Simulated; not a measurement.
## Run report: CH₈Si₂, frequency calculation

CH₈Si₂, SMILES [SiH3]C[SiH3], computed with HF/3-21G, RHF.

The geometry was optimised with HF/3-21G. Figures and captions count atoms from 1; the log counts them from 0 in places.

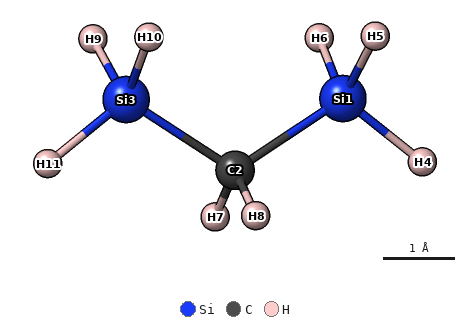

The structure as given in the input (ball-and-stick view, seen at a tilt; atoms are numbered from 1 in the order of the input). Bond lengths as drawn: C–H 1.09 Å, C–Si 1.92 Å and H–Si 1.49 Å.

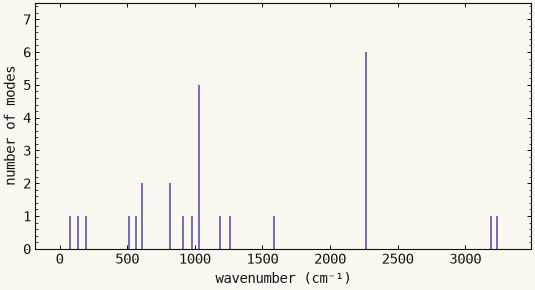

Harmonic vibrational wavenumbers from the force constants; neighbouring modes closer than 14 cm⁻¹ are counted in one stick. 27 modes from 74 to 3237 cm⁻¹, none imaginary.

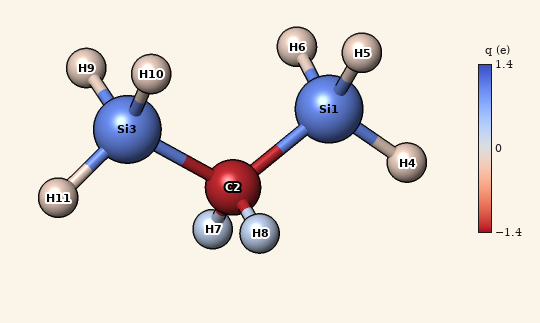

Mulliken charges, as the colour of each atom (ball-and-stick view, seen at a tilt; atoms are numbered from 1 in the order of the input). By element: Si +0.98, C −1.30 and H −0.20 to +0.25 e.

The input and output of the run follow.

**The input**
```yaml
crystal:
  periodic: [false, false, false]
  atoms:
    - symbol: Si
      position_ang: [-1.200741, 1.065131, -0.359311]
    - symbol: C
      position_ang: [-0.284090, -0.616463, -0.362536]
    - symbol: Si
      position_ang: [1.378472, -0.679462, 0.586117]
    - symbol: H
      position_ang: [-2.473057, 0.977050, -1.128467]
    - symbol: H
      position_ang: [-0.350322, 2.123597, -0.973655]
    - symbol: H
      position_ang: [-1.520412, 1.481928, 1.035346]
    - symbol: H
      position_ang: [-0.947523, -1.370188, 0.056518]
    - symbol: H
      position_ang: [-0.101579, -0.906301, -1.395269]
    - symbol: H
      position_ang: [1.172369, -0.339337, 2.022367]
    - symbol: H
      position_ang: [2.342915, 0.301812, 0.013466]
    - symbol: H
      position_ang: [1.983958, -2.037777, 0.505414]
basis:
  gaussian:
    orbitals: 3-21G.json
hamiltonian:
  xc: hf
phonons:
  temperatures:
    t_min: 298.15
    t_max: 298.15
    t_step: 1
```

Launch command:
```bash
dft run job.yaml --threads 1 --pin off --max-ram 3480MiB --events-out events.jsonl --progress --plain --runs-dir runs
```

**What the program printed**
```
Functional definition: HF
  name "HF"
  exchange = exact_x
  correlation = 0
613 factors; integrals over basis functions are off by at most 5.0e-4 eV
mean field evaluation 1: about -16790.5479 eV, gradient 1.8e1 eV
mean field evaluation 2: about -16790.5508 eV, gradient 1.8e1 eV
mean field evaluation 4: about -16791.5649 eV, gradient 1.9e0 eV
mean field evaluation 8: about -16791.5763 eV, gradient 7.5e-5 eV
mean field -16791.57631580 eV, -617.0790478666 hartree, gradient 7.2e-6 eV, S^2 0.000000; 0 other end points of the search recorded, 0 dependent functions left out
the calculation of the forces begins
reference -16791.57631580 eV, -617.0790478666 hartree; 21, 21 occupied and 30, 30 virtual orbitals, 613 factors
these checks for a lower state are left out or cut short: stability, starts, cluster_reference, orbital_swaps, neighbouring_geometries, increment
613 factors; integrals over basis functions are off by at most 5.0e-4 eV
mean field evaluation 16: about -16791.5762 eV, gradient 2.1e-5 eV
mean field -16791.57621838 eV, -617.0790442862 hartree, gradient 1.2e-6 eV, S^2 0.000000; 0 other end points of the search recorded, 0 dependent functions left out
[... from here on the field's lines of each further geometry are left out, up to the last ...]
the calculation of the forces begins
reference -16791.57630779 eV, -617.0790475721 hartree; 21, 21 occupied and 30, 30 virtual orbitals, 613 factors
these checks for a lower state are left out or cut short: stability, starts, cluster_reference, orbital_swaps, neighbouring_geometries, increment
613 factors; integrals over basis functions are off by at most 5.0e-4 eV
mean field -16791.57630900 eV, -617.0790476167 hartree, gradient 1.7e-6 eV, S^2 0.000000; 0 other end points of the search recorded, 0 dependent functions left out
the calculation of the forces begins
reference -16791.57630900 eV, -617.0790476167 hartree; 21, 21 occupied and 30, 30 virtual orbitals, 613 factors
Total energy: -16791.57631580 eV, -617.0790478666 hartree
Atom 0 at    -1.200741     1.065131    -0.359311 Å, force     0.000946    -0.000736     0.000204 eV/Å
Atom 1 at    -0.284090    -0.616463    -0.362536 Å, force     0.000861     0.001894     0.001229 eV/Å
Atom 2 at     1.378472    -0.679462     0.586117 Å, force    -0.001005     0.000553    -0.000500 eV/Å
Atom 3 at    -2.473057     0.977050    -1.128467 Å, force    -0.000666    -0.000364    -0.000526 eV/Å
Atom 4 at    -0.350322     2.123597    -0.973655 Å, force     0.000064     0.000414    -0.000460 eV/Å
Atom 5 at    -1.520412     1.481928     1.035346 Å, force    -0.000467     0.000114     0.000427 eV/Å
Atom 6 at    -0.947523    -1.370188     0.056518 Å, force    -0.000457    -0.000592     0.000163 eV/Å
Atom 7 at    -0.101579    -0.906301    -1.395269 Å, force     0.000035    -0.000273    -0.000617 eV/Å
Atom 8 at     1.172369    -0.339337     2.022367 Å, force     0.000023    -0.000219     0.000609 eV/Å
Atom 9 at     2.342915     0.301812     0.013466 Å, force     0.000558     0.000099    -0.000286 eV/Å
Atom 10 at     1.983958    -2.037777     0.505414 Å, force     0.000108    -0.000890    -0.000244 eV/Å
Dipole moment:    -0.057563    -0.124904    -0.073442 e Å
Vibrations: 74.04 134.39 198.07 514.83 563.48 607.29 615.89 811.75 820.37 912.69 982.13 1023.08 1023.67 1029.25 1031.32 1033.44 1184.55 1258.18 1583.37 2251.69 2257.08 2259.89 2262.21 2267.07 2277.26 3190.52 3236.70 cm⁻¹, zero-point energy 2.194779 eV
```

**Results in brief**

```tsv
quantity	value
outcome	converged
total energy	−617.079048 hartree
basis functions	51
largest force	0.002 eV/Å
zero-point energy	0.080657 hartree
dipole moment	0.75 D
wavenumbers, lowest and highest	74 and 3237 cm⁻¹
hardware	1 thread of Arm Neoverse V1, 24 GiB of memory available, shared host
wall time	27 s
peak memory	0.097 GiB
```
